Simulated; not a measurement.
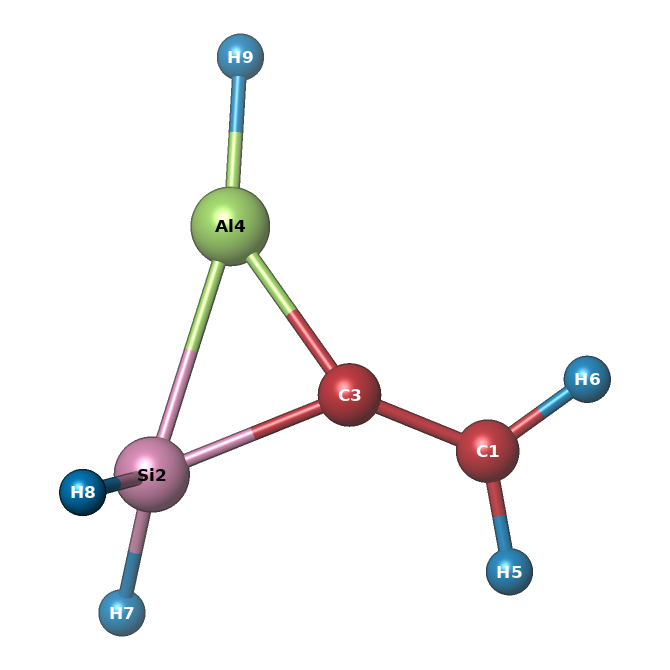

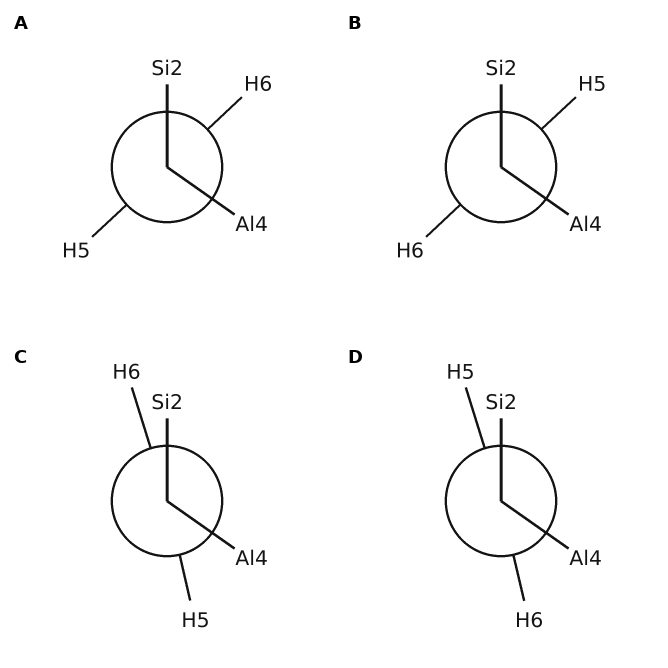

Depth is shown by fading: the farther an atom, the more it takes the colour of the background. Bonds that would overlap in a projection are set slightly apart. The geometry was computed by an optimisation with PBE0-D4/def2-TZVP. No frequency run is at hand to confirm it as a minimum.

Q: Which Newman projection shows the view along C3–C1, with C3 in front?

A: D. The torsion angle Si2–C3–C1–H5 is −13°, synperiplanar (eclipsed).

Timing: the PBE0-D4/def2-TZVP run behind this (9 atoms in its input) took 1.7 min on 2 threads of Arm Neoverse V2. The host was shared, so the time is rough. The program was a development build.
